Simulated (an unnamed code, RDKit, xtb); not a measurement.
# C4H7F3O: ranking a sample of isomers

A sample of isomers of C4H7F3O is drawn. Aim: find which of them has the lowest free energy at 298.15 K, then its properties. The sample is small against all isomers, and the most stable one of this formula need not be in it.

Plan: many cheap relaxations first (GFN2-xTB), then density-functional screening, relaxation at PBE-D3(BJ)/def2-SVP, vibrations (at GFN2-xTB) and a final energy. The numbers are computed, not measured.

## 1. Possible bonding patterns

Isomers were taken from a list of plausible structures; this is a sample, not all of them. That gives 14 candidates.

| label | SMILES | spin |
| --- | --- | --- |
| c021 | C[C@H](O)CC(F)(F)F | singlet |
| c069 | C[C@H](CF)OC(F)F | singlet |
| c101 | CC(C)(O)C(F)(F)F | singlet |
| c210 | O[C@H](CCF)C(F)F | singlet |
| c270 | CC(C)OC(F)(F)F | singlet |
| c421 | OCCC(F)(F)CF | singlet |
| c462 | C[C@H](F)OCC(F)F | singlet |
| c534 | C[C@H](F)COC(F)F | singlet |
| c537 | FCOCCC(F)F | singlet |
| c636 | CO[C@H](CF)C(F)F | singlet |
| c700 | CC[C@H](F)OC(F)F | singlet |
| c721 | CC[C@H](O)C(F)(F)F | singlet |
| c911 | O[C@H](CF)CC(F)F | singlet |
| c929 | C[C@H](CO)C(F)(F)F | singlet |

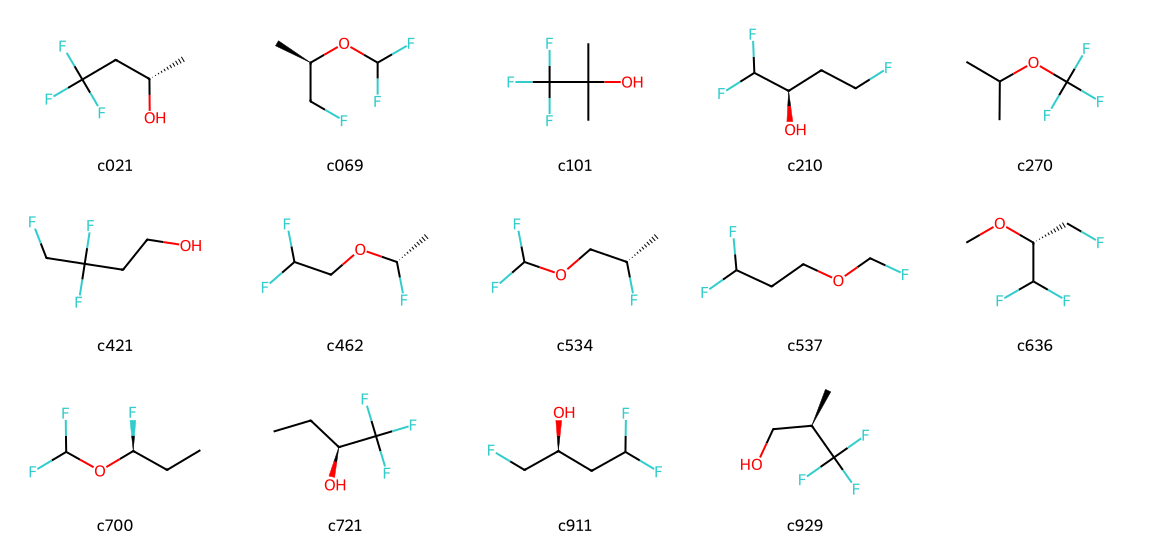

Structural formulas of the candidates.

Candidates are built by distance geometry, with a force field where one applies, in up to four conformers (letters a to d).

## 2. First filter: tight binding

All 44 starts are relaxed the same way. One of them, c210b (taken from a list of plausible isomers, embedded by distance geometry and MMFF94), in full:

start.xyz

```xyz
15
c210b
C      1.225663    -0.565335    -0.622318
C      1.548252     0.421986     0.493975
C      1.599265     1.847688    -0.034020
C      0.969286    -1.965946    -0.033434
F      0.308506     2.224208    -0.412820
F      0.773820    -2.841713    -1.079270
F      2.086551    -2.416418     0.552312
O      2.332630    -0.600351    -1.554980
H      2.212340    -1.397917    -2.088863
H      0.306301    -0.257959    -1.149415
H      2.545198     0.186591     0.900144
H      0.830056     0.372469     1.334183
H      1.894140     2.530183     0.742554
H      2.244850     1.969463    -0.889911
H      0.142327    -1.998620     0.626875
```

The run is started by

```
$ xtb start.xyz --gfn 2 --opt
```

Output, shortened:

```text
* xtb version 6.7.1
[...]
          :  # basis functions                  39          :
[...]
          :  # electrons                        50          :
[...]
          :  Hamiltonian                  GFN2-xTB          :
[...]
          :  net charge                          0          :
          :  unpaired electrons                  0          :
[...]
   *** convergence criteria satisfied after 10 iterations ***
[...]
   *** GEOMETRY OPTIMIZATION CONVERGED AFTER 8 ITERATIONS ***
[...]
   *** convergence criteria satisfied after 3 iterations ***
[...]
         ::                     SUMMARY                     ::
         :::::::::::::::::::::::::::::::::::::::::::::::::::::
         :: total energy             -30.396410040545 Eh    ::
         :: gradient norm              0.000506485527 Eh/a0 ::
         :: HOMO-LUMO gap             11.846331863079 eV    ::
         ::.................................................::
         :: SCC energy               -30.584041996423 Eh    ::
         :: -> isotropic ES            0.063004883465 Eh    ::
         :: -> anisotropic ES          0.001673068656 Eh    ::
         :: -> anisotropic XC         -0.014274798707 Eh    ::
         :: -> dispersion             -0.008222639358 Eh    ::
         :: repulsion energy           0.187631955878 Eh    ::
         :: add. restraining           0.000000000000 Eh    ::
         :: total charge               0.000000000000 e     ::
         :::::::::::::::::::::::::::::::::::::::::::::::::::::
[...]
        25        2.0000           -0.4393572             -11.9555 (HOMO)
        26                         -0.0040126              -0.1092 (LUMO)
[...]
     #   Z          covCN         q      C6AA      α(0)
     1   6          3.728     0.109    18.879     6.203
     2   6          3.804    -0.075    21.923     6.666
     3   6          3.610     0.104    19.357     6.354
     4   6          3.468     0.287    17.980     6.368
     5   9          0.784    -0.256    11.830     4.063
     6   9          0.787    -0.228    11.530     4.011
     7   9          0.787    -0.215    11.396     3.988
     8   8          1.657    -0.423    21.307     6.231
     9   1          0.805     0.311     0.689     1.304
    10   1          0.923     0.049     2.337     2.391
    11   1          0.925     0.080     1.984     2.203
    12   1          0.924     0.060     2.199     2.319
    13   1          0.924     0.061     2.187     2.313
    14   1          0.924     0.077     2.013     2.219
[...]
     #   Z sym  total        # sym  WBO       # sym  WBO       # sym  WBO
 ---------------------------------------------------------------------------
     1   6      3.963 --     8      1.011     2      0.989     4      0.953
                            10      0.953
     2   6      3.992 --     3      1.007     1      0.989    12      0.973
                            11      0.970
     3   6      3.900 --     2      1.007    13      0.970    14      0.968
                             5      0.937
     4   6      3.846 --     7      0.957     1      0.953    15      0.950
                             6      0.943
     5   9      0.996 --     3      0.937
     6   9      1.039 --     4      0.943
     7   9      1.052 --     4      0.957
     8   8      1.973 --     1      1.011     9      0.885
     9   1      0.903 --     8      0.885
[...]
molecular dipole:
                 x           y           z       tot (Debye)
 q only:        0.062       0.337       0.303
   full:       -0.104       0.184       0.329       0.993
molecular quadrupole (traceless):
[...]
          | TOTAL ENERGY              -30.396410040545 Eh   |
          | GRADIENT NORM               0.000506485527 Eh/α |
          | HOMO-LUMO GAP              11.846331863079 eV   |
           -------------------------------------------------
[...]
```

## 3. Distinct minima at GFN2-xTB

44 of the 44 relaxations converged. 44 distinct structures remain, the lowest 22 here:

| label | start | SMILES after | spin | energy (kcal/mol) |
| --- | --- | --- | --- | --- |
| c270a | drawn | CC(C)OC(F)(F)F | singlet | 0.0 |
| c700b | drawn | CC[C@H](F)OC(F)F | singlet | 9.4 |
| c700a | drawn | CC[C@H](F)OC(F)F | singlet | 9.7 |
| c700c | drawn | CC[C@H](F)OC(F)F | singlet | 10.1 |
| c101a | drawn | CC(C)(O)C(F)(F)F | singlet | 10.8 |
| c021b | drawn | C[C@H](O)CC(F)(F)F | singlet | 11.8 |
| c021a | drawn | C[C@H](O)CC(F)(F)F | singlet | 12.2 |
| c721a | drawn | CC[C@H](O)C(F)(F)F | singlet | 13.6 |
| c929a | drawn | C[C@H](CO)C(F)(F)F | singlet | 13.7 |
| c721b | drawn | CC[C@H](O)C(F)(F)F | singlet | 14.3 |
| c534a | drawn | C[C@H](F)COC(F)F | singlet | 14.4 |
| c069a | drawn | C[C@H](CF)OC(F)F | singlet | 14.4 |
| c069b | drawn | C[C@H](CF)OC(F)F | singlet | 14.5 |
| c021c | drawn | C[C@H](O)CC(F)(F)F | singlet | 14.5 |
| c929b | drawn | C[C@H](CO)C(F)(F)F | singlet | 14.8 |
| c534b | drawn | C[C@H](F)COC(F)F | singlet | 15.1 |
| c534c | drawn | C[C@H](F)COC(F)F | singlet | 15.2 |
| c462a | drawn | C[C@H](F)OCC(F)F | singlet | 15.8 |
| c462d | drawn | C[C@H](F)OCC(F)F | singlet | 16.0 |
| c462c | drawn | C[C@H](F)OCC(F)F | singlet | 16.2 |
| c721c | drawn | CC[C@H](O)C(F)(F)F | singlet | 16.5 |
| c534d | drawn | C[C@H](F)COC(F)F | singlet | 16.7 |

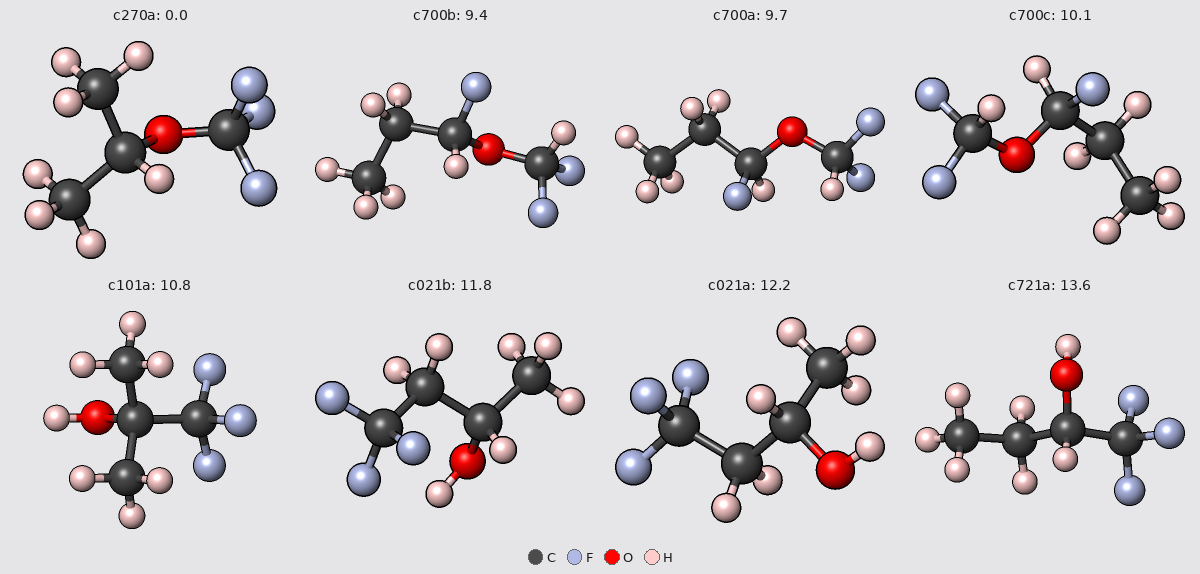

The 8 lowest minima that did not fall apart, with their GFN2-xTB energies in kcal/mol.

## 4. Single points on the low minima

A choice of the minima (the low ones first, few conformers of a pattern, up to a cap) and the lowest that fell apart get a single point at r2SCAN-D4/def2-SVP on the tight-binding geometry, and one at HF/STO-3G for comparison. The lowest singlets are also tried as triplets at the same geometry (label ending in t). Within 30 kcal/mol but not screened, among others: c700c, c021c, c534c, c462c, c721c, c534d, c069c, c537b, c462b, c537a and 18 more. The first, c270a:

input.yaml

```yaml
crystal:
  periodic: [false, false, false]
  atoms:
    - symbol: C
      position_ang: [-1.120143, -0.947751, 0.317930]
    - symbol: C
      position_ang: [-0.651972, 0.312147, -0.396654]
    - symbol: C
      position_ang: [-0.428849, 0.085094, -1.883397]
    - symbol: C
      position_ang: [-1.527426, 2.223849, 0.668484]
    - symbol: F
      position_ang: [-0.407526, 2.972194, 0.547557]
    - symbol: F
      position_ang: [-1.448606, 1.700530, 1.911326]
    - symbol: F
      position_ang: [-2.550890, 3.071049, 0.676593]
    - symbol: O
      position_ang: [-1.681998, 1.342556, -0.284365]
    - symbol: H
      position_ang: [-1.281631, -0.757231, 1.375812]
    - symbol: H
      position_ang: [-2.051528, -1.293391, -0.122435]
    - symbol: H
      position_ang: [-0.366900, -1.723274, 0.214075]
    - symbol: H
      position_ang: [0.264346, 0.695508, 0.067248]
    - symbol: H
      position_ang: [-1.354120, -0.246713, -2.344996]
    - symbol: H
      position_ang: [-0.110640, 1.006677, -2.362662]
    - symbol: H
      position_ang: [0.336261, -0.671764, -2.026163]
basis:
  gaussian:
    orbitals: def2-SVP
hamiltonian:
  xc: {name: r2SCAN}
  dispersion: d4
scf:
  lower_state_search: off
```

The run is started by

```
$ dft run input.yaml --threads 4 --pin off --max-ram 7830MiB --events-out events.jsonl --progress --plain --runs-dir runs
```

Output, shortened:

```text
Warning: RAYON_NUM_THREADS=4 ignored (pool sized by the plan → 4); use --threads N
Functional definition: r2SCAN
  name "r2SCAN"
[...]
1625 factors; their error is unknown
[...]
mean field -14442.61745406 eV, -530.7564018791 hartree, gradient 4.5e-6 eV, S^2 0.000000; 0 other end points of the search recorded, 0 dependent functions left out
reference -14442.61746277 eV, -530.7564021992 hartree; 33, 33 occupied and 114, 114 virtual orbitals, 1625 factors
Total energy: -14442.69750019 eV, -530.7593435202 hartree
Checks for a lower state left out: stability, starts, cluster_reference, orbital_swaps, neighbouring_geometries, increment
```

Wall time 2.1 s (4 threads of Arm Neoverse V1, shared host); peak memory 0.2 GiB.

Relative energies in kcal/mol, each column from its lowest structure that stays in one piece:

| label | SMILES | spin | GFN2-xTB | HF/STO-3G | r2SCAN-D4/def2-SVP |
| --- | --- | --- | --- | --- | --- |
| c270a | CC(C)OC(F)(F)F | singlet | 0.0 | 0.0 | 0.0 |
| c101a | CC(C)(O)C(F)(F)F | singlet | 10.8 | 10.3 | 3.5 |
| c021b | C[C@H](O)CC(F)(F)F | singlet | 11.8 | 10.4 | 3.9 |
| c021a | C[C@H](O)CC(F)(F)F | singlet | 12.2 | 11.1 | 5.3 |
| c721a | CC[C@H](O)C(F)(F)F | singlet | 13.6 | 11.8 | 6.0 |
| c929a | C[C@H](CO)C(F)(F)F | singlet | 13.7 | 12.2 | 6.9 |
| c721b | CC[C@H](O)C(F)(F)F | singlet | 14.3 | 13.0 | 7.4 |
| c929b | C[C@H](CO)C(F)(F)F | singlet | 14.8 | 13.3 | 8.6 |
| c700b | CC[C@H](F)OC(F)F | singlet | 9.4 | 9.3 | 11.0 |
| c700a | CC[C@H](F)OC(F)F | singlet | 9.7 | 9.2 | 11.0 |
| c534a | C[C@H](F)COC(F)F | singlet | 14.4 | 17.0 | 19.0 |
| c534b | C[C@H](F)COC(F)F | singlet | 15.1 | 16.4 | 19.4 |
| c069a | C[C@H](CF)OC(F)F | singlet | 14.4 | 18.5 | 20.5 |
| c069b | C[C@H](CF)OC(F)F | singlet | 14.5 | 18.6 | 20.6 |
| c462d | C[C@H](F)OCC(F)F | singlet | 16.0 | 19.3 | 21.7 |
| c462a | C[C@H](F)OCC(F)F | singlet | 15.8 | 19.1 | 21.8 |
| c101at | CC(C)(O)C(F)(F)F | triplet | – | – | 171.9 |
| c021bt | C[C@H](O)CC(F)(F)F | triplet | – | – | 180.8 |
| c270at | CC(C)OC(F)(F)F | triplet | – | – | 213.7 |

## 5. Refinement at PBE-D3(BJ)/def2-SVP

6 candidates are relaxed at PBE-D3(BJ)/def2-SVP (chosen among the lowest in one piece, one conformer a pattern). The first, c270a:

input.yaml

```yaml
crystal:
  periodic: [false, false, false]
  atoms:
    - {symbol: C, position_ang: [-1.120143, -0.947751, 0.317930]}
    - {symbol: C, position_ang: [-0.651972, 0.312147, -0.396654]}
    - {symbol: C, position_ang: [-0.428849, 0.085094, -1.883397]}
    - {symbol: C, position_ang: [-1.527426, 2.223849, 0.668484]}
    - {symbol: F, position_ang: [-0.407526, 2.972194, 0.547557]}
    - {symbol: F, position_ang: [-1.448606, 1.700530, 1.911326]}
    - {symbol: F, position_ang: [-2.550890, 3.071049, 0.676593]}
    - {symbol: O, position_ang: [-1.681998, 1.342556, -0.284365]}
    - {symbol: H, position_ang: [-1.281631, -0.757231, 1.375812]}
    - {symbol: H, position_ang: [-2.051528, -1.293391, -0.122435]}
    - {symbol: H, position_ang: [-0.366900, -1.723274, 0.214075]}
    - {symbol: H, position_ang: [0.264346, 0.695508, 0.067248]}
    - {symbol: H, position_ang: [-1.354120, -0.246713, -2.344996]}
    - {symbol: H, position_ang: [-0.110640, 1.006677, -2.362662]}
    - {symbol: H, position_ang: [0.336261, -0.671764, -2.026163]}
basis:
  gaussian: {orbitals: def2-SVP}
hamiltonian: {xc: {name: PBE}, dispersion: d3bj}
scf: {lower_state_search: "off"}
relax: {f_tol: 0.006}
```

The run is started by

```
$ dft run input.yaml --threads 4 --pin off --max-ram 7830MiB --events-out events.jsonl --progress --plain --runs-dir runs
```

Output, shortened:

```text
Warning: RAYON_NUM_THREADS=4 ignored (pool sized by the plan → 4); use --threads N
[...]
Functional definition: PBE
  name "PBE"
[...]
1625 factors; their error is unknown
[...]
mean field -14434.08727390 eV, -530.4429235403 hartree, gradient 9.4e-6 eV, S^2 0.000000; 0 other end points of the search recorded, 0 dependent functions left out
[...]
reference -14434.08730417 eV, -530.4429246524 hartree; 33, 33 occupied and 114, 114 virtual orbitals, 1625 factors
relax step   1: F+E_penalty+E_count = -14434.38266842 eV  Δ(F+E_penalty+E_count) = +0.000e0 eV  max|allowed force component| = 1.166e0 eV/Å  Δτ_max = 0.0000 Å  (19 SCF iters, accepted)
[...]
relax step   3: F+E_penalty+E_count = -14434.49245078 eV  Δ(F+E_penalty+E_count) = -1.353e-2 eV  max|allowed force component| = 1.084e-1 eV/Å  Δτ_max = 0.0158 Å  (21 SCF iters, accepted)
[...]
Atom 6 at    -2.574791     3.078476     0.671351 Å, force     0.002245    -0.001808     0.000017 eV/Å
Atom 7 at    -1.719391     1.302055    -0.246802 Å, force     0.002547     0.000321    -0.000090 eV/Å
Atom 8 at    -1.316889    -0.796611     1.393871 Å, force    -0.000059    -0.000365     0.000094 eV/Å
Atom 9 at    -2.070762    -1.361373    -0.138523 Å, force    -0.000118     0.000639    -0.000380 eV/Å
Atom 10 at    -0.360712    -1.775625     0.229505 Å, force    -0.000052    -0.000565     0.000215 eV/Å
Atom 11 at     0.246008     0.675440     0.106909 Å, force     0.000259    -0.000100    -0.000100 eV/Å
Atom 12 at    -1.347992    -0.212990    -2.383756 Å, force    -0.000191     0.000134     0.000465 eV/Å
Atom 13 at    -0.091115     1.070460    -2.322518 Å, force    -0.000131    -0.000496    -0.000033 eV/Å
Atom 14 at     0.362525    -0.647620    -2.044176 Å, force     0.000271    -0.000136    -0.000552 eV/Å
Dipole moment:     0.239393    -0.435984    -0.191513 e Å
Checks for a lower state left out: stability, starts, cluster_reference, orbital_swaps, neighbouring_geometries, increment
```

Run time: 14 s. Hardware: 4 threads of Arm Neoverse V1, shared host; peak memory 0.19 GiB.

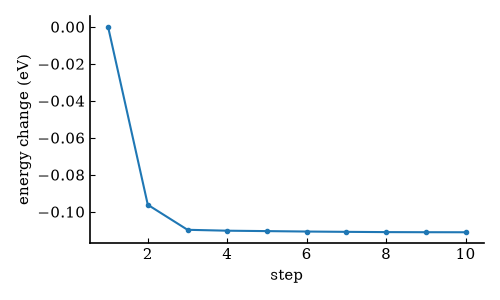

Energy along the run, all evaluated steps.

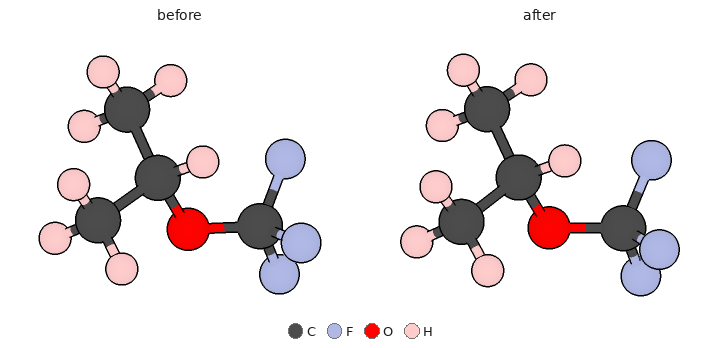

Before and after, at one scale.

After the run. Bond lengths: C1–C2 1.523 Å, C2–C3 1.521 Å, C4–F5 1.363 Å, C4–F6 1.364 Å, C4–F7 1.338 Å, C2–O8 1.465 Å, C4–O8 1.341 Å, C1–H9 1.106 Å, C1–H10 1.109 Å, C1–H11 1.108 Å, C2–H12 1.111 Å, C3–H13 1.109 Å, C3–H14 1.107 Å, C3–H15 1.108 Å. Some angles: C1–C2–C3 114.0°, C1–C2–O8 108.7°, C3–C2–O8 106.6°, F5–C4–F6 105.9°, F5–C4–F7 108.2°, F5–C4–O8 112.8°, F6–C4–F7 108.2°, F6–C4–O8 113.0°, F7–C4–O8 108.6°, C2–O8–C4 116.7°.

## 6. Ranking at PBE-D3(BJ)/def2-SVP

| label | spin | r2SCAN-D4/def2-SVP (kcal/mol) | PBE-D3(BJ)/def2-SVP, relaxed (kcal/mol) | time |
| --- | --- | --- | --- | --- |
| c270a | singlet | 0.0 | 0.0 | 14 s |
| c021b | singlet | 3.9 | 3.3 | 11 s |
| c101a | singlet | 3.5 | 4.3 | 8.4 s |
| c721a | singlet | 6.0 | 5.4 | 12 s |
| c929a | singlet | 6.9 | 6.8 | 11 s |
| c700b | singlet | 11.0 | 10.1 | 17 s |

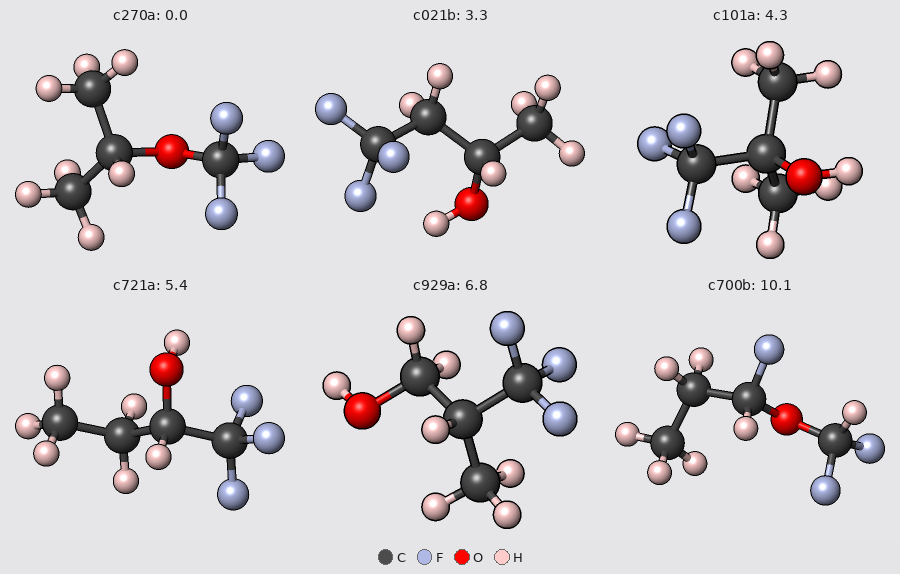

The relaxed structures, with energies at PBE-D3(BJ)/def2-SVP in kcal/mol.

## 7. Harmonic analysis of the finalists

The lowest few in one piece go on as finalists (c700b drops out). In this search the thermal terms come from GFN2-xTB at its own nearest minimum. The first, c270a:

start.xyz

```xyz
15
c270a
C     -1.133519    -0.986250     0.319414
C     -0.672742     0.285453    -0.380565
C     -0.421731     0.115464    -1.870800
C     -1.517317     2.258690     0.670887
F     -0.402167     3.001212     0.421417
F     -1.361027     1.762697     1.932140
F     -2.574791     3.078476     0.671351
O     -1.719391     1.302055    -0.246802
H     -1.316889    -0.796611     1.393871
H     -2.070762    -1.361373    -0.138523
H     -0.360712    -1.775625     0.229505
H      0.246008     0.675440     0.106909
H     -1.347992    -0.212990    -2.383756
H     -0.091115     1.070460    -2.322518
H      0.362525    -0.647620    -2.044176
```

The run is started by

```
$ xtb start.xyz --gfn 2 --ohess tight
```

Output, shortened:

```text
* xtb version 6.7.1
[...]
          :  # basis functions                  39          :
[...]
          :  # electrons                        50          :
[...]
          :  Hamiltonian                  GFN2-xTB          :
[...]
          :  net charge                          0          :
          :  unpaired electrons                  0          :
[...]
   *** convergence criteria satisfied after 10 iterations ***
[...]
   *** GEOMETRY OPTIMIZATION CONVERGED AFTER 11 ITERATIONS ***
[...]
   *** convergence criteria satisfied after 3 iterations ***
[...]
         ::                     SUMMARY                     ::
         :::::::::::::::::::::::::::::::::::::::::::::::::::::
         :: total energy             -30.430380936659 Eh    ::
         :: gradient norm              0.000297821749 Eh/a0 ::
         :: HOMO-LUMO gap             10.964753672726 eV    ::
         ::.................................................::
         :: SCC energy               -30.631742399660 Eh    ::
         :: -> isotropic ES            0.066985404855 Eh    ::
         :: -> anisotropic ES         -0.001173289791 Eh    ::
         :: -> anisotropic XC         -0.017223178292 Eh    ::
         :: -> dispersion             -0.008416225312 Eh    ::
         :: repulsion energy           0.201361463000 Eh    ::
         :: add. restraining           0.000000000000 Eh    ::
         :: total charge              -0.000000000000 e     ::
         :::::::::::::::::::::::::::::::::::::::::::::::::::::
[...]
        25        2.0000           -0.4650427             -12.6545 (HOMO)
        26                         -0.0620954              -1.6897 (LUMO)
[...]
molecular dipole:
                 x           y           z       tot (Debye)
 q only:        0.453      -1.299      -0.702
   full:        0.506      -1.236      -0.629       3.752
molecular quadrupole (traceless):
[...]
          | TOTAL ENERGY              -30.430380936660 Eh   |
          | TOTAL ENTHALPY            -30.310596162987 Eh   |
          | TOTAL FREE ENERGY         -30.354212945266 Eh   |
          | GRADIENT NORM               0.000297819704 Eh/α |
[...]
```

## 8. Zero-point energy and free-energy terms

As xtb prints them, at 298.15 K, with its own treatment of low modes:

| label | SMILES | spin | lowest mode (cm⁻¹) | zero-point (kcal/mol) | G − E (kcal/mol) |
| --- | --- | --- | --- | --- | --- |
| c270a | CC(C)OC(F)(F)F | singlet | 36 | 69.0 | 47.8 |
| c021b | C[C@H](O)CC(F)(F)F | singlet | 44 | 68.9 | 47.8 |
| c101a | CC(C)(O)C(F)(F)F | singlet | 67 | 68.4 | 47.5 |
| c721a | CC[C@H](O)C(F)(F)F | singlet | 58 | 69.1 | 47.9 |
| c929a | C[C@H](CO)C(F)(F)F | singlet | 64 | 69.0 | 47.8 |

[end of part 1 of 2]
